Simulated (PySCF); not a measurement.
**Run report: C3H7ClSi, NMR shielding calculation**

C3H7ClSi, SMILES C=C[SiH2]CCl, computed with GIAO BHandHLYP/pcSseg-2 NMR shielding, non-relativistic, gas phase (PySCF 2.14.0).

The geometry comes from this level: PBE0-D3(BJ)/def2-SVP. Figures and captions count atoms from 1; the log counts them from 0 in places.

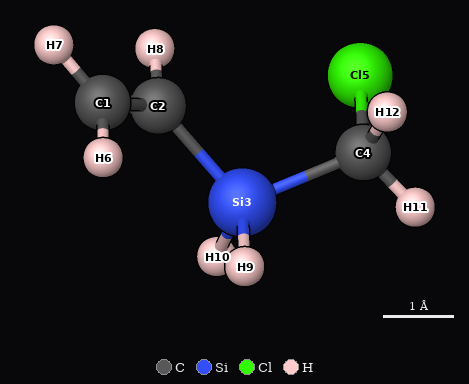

The structure as given in the input (ball-and-stick view, seen at a tilt; atoms are numbered from 1 in the order of the input). Bond lengths as drawn: C–C 1.34 Å, C–Cl 1.80 Å, C–H 1.10 Å, C–Si 1.86 to 1.90 Å and H–Si 1.49 to 1.50 Å.

**Results in brief**

```tsv
quantity	value
outcome	converged
total energy	−868.205201 hartree
HOMO	−8.95 eV
LUMO	0.33 eV
dipole moment	1.87 D
isotropic shielding, C	35.1 to 152.3 ppm
isotropic shielding, Si	382.2 ppm
isotropic shielding, Cl	927.9 ppm
isotropic shielding, H	24.7 to 28.7 ppm
hardware	1 CPU thread, shared host
wall time	34 s
peak memory	1.1 GiB
```

**Input**
```
{"job": {"kind": "nmr", "xc": "BHandHLYP", "basis": "pcSseg-2", "pop": false}, "charge": 0, "multiplicity": 1}
C      0.786682     0.310097     2.207819
C      2.029335     0.673283     2.545598
Si     3.373637     1.029769     1.303067
C      4.902808    -0.021699     1.694032
Cl     5.486267     0.384194     3.342339
H      0.481782     0.202860     1.160644
H      0.015281     0.103095     2.958423
H      2.280549     0.761432     3.610684
H      2.884395     0.690024    -0.071298
H      3.795305     2.462665     1.338604
H      5.726818     0.164162     0.989701
H      4.671611    -1.096760     1.677056
```

The first line tells a small driver script what to run in PySCF; the rest is the geometry in Å.

Command:
```bash
OMP_NUM_THREADS=1 python <driver script> task.json out
```

**The program's output**
```
coarse grid: 10848 points
cycle   1  E = -868.1676324043  dE =  2.536e-01  |g| = 3.146e-01  |ddm| = 2.342e+00
cycle   2  E = -868.1840350693  dE = -1.640e-02  |g| = 2.346e-01  |ddm| = 5.215e-01
cycle   3  E = -868.1971186746  dE = -1.308e-02  |g| = 5.039e-02  |ddm| = 2.271e-01
cycle   4  E = -868.1977232095  dE = -6.045e-04  |g| = 1.806e-02  |ddm| = 4.544e-02
cycle   5  E = -868.1977988138  dE = -7.560e-05  |g| = 4.016e-03  |ddm| = 1.482e-02
cycle   6  E = -868.1978027244  dE = -3.911e-06  |g| = 1.326e-03  |ddm| = 3.481e-03
final grid: 94904 points
cycle   7  E = -868.2051991206  dE = -2.268e-05  |g| = 2.838e-03  |ddm| = 1.950e-02
cycle   8  E = -868.2051994092  dE = -2.886e-07  |g| = 2.621e-03  |ddm| = 3.329e-03
cycle   9  E = -868.2052010937  dE = -1.684e-06  |g| = 3.141e-04  |ddm| = 1.840e-03
cycle  10  E = -868.2052011122  dE = -1.851e-08  |g| = 1.671e-04  |ddm| = 3.618e-04
cycle  11  E = -868.2052011195  dE = -7.331e-09  |g| = 2.718e-05  |ddm| = 1.327e-04
cycle  12  E = -868.2052011197  dE = -1.789e-10  |g| = 8.575e-06  |ddm| = 3.946e-05
```

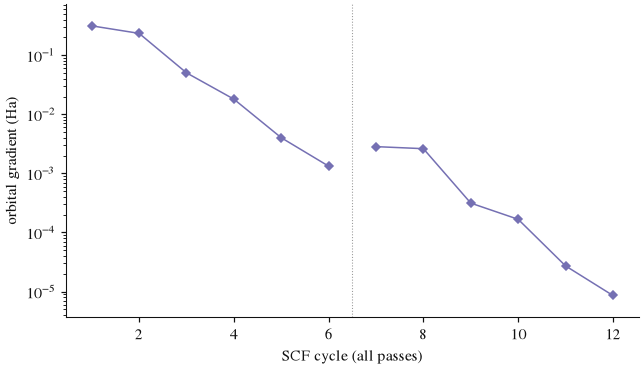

Convergence of the self-consistent field: orbital gradient against the SCF cycle. The dotted line marks the change from a coarse to the final integration grid. The first 6 cycles use a coarse grid, the final grid takes over at cycle 7, and the field converges after 12 cycles in all.

```
converged SCF energy = -868.2052011197

GIAO shielding tensors (ppm)
atom      isotropic    diamagn.    paramagn.     s11        s22        s33       span
  0 C       35.116     253.131    -218.016   -103.505     47.929    160.923    264.428
  1 C       40.804     256.676    -215.873    -92.400     32.164    182.647    275.047
  2 Si     382.224     877.947    -495.723    348.656    383.875    414.141     65.485
  3 C      152.309     248.439     -96.130    133.568    137.616    185.743     52.175
  4 Cl     927.884    1140.866    -212.982    813.164    871.908   1098.581    285.417
  5 H       25.163      35.809     -10.647     21.336     24.520     29.632      8.296
  6 H       25.017      31.145      -6.128     21.537     24.215     29.300      7.763
  7 H       24.717      28.180      -3.463     21.325     23.532     29.295      7.969
  8 H       27.198      31.774      -4.577     24.196     25.580     31.818      7.623
  9 H       27.122      28.929      -1.807     24.127     25.856     31.384      7.256
 10 H       28.553      27.254       1.299     22.819     27.373     35.467     12.648
 11 H       28.651      30.514      -1.863     23.677     27.110     35.166     11.488
```

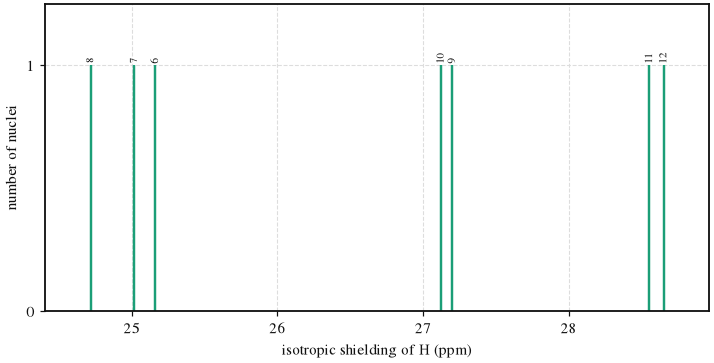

Isotropic shieldings of the hydrogen nuclei in this fixed geometry, labelled by atom number; shielding grows to the right, so chemical shift grows to the left. The least shielded is H8 (24.7 ppm), the most shielded H12 (28.7 ppm).

Hardware: one thread of Arm Neoverse V2. The machine was shared with other jobs.
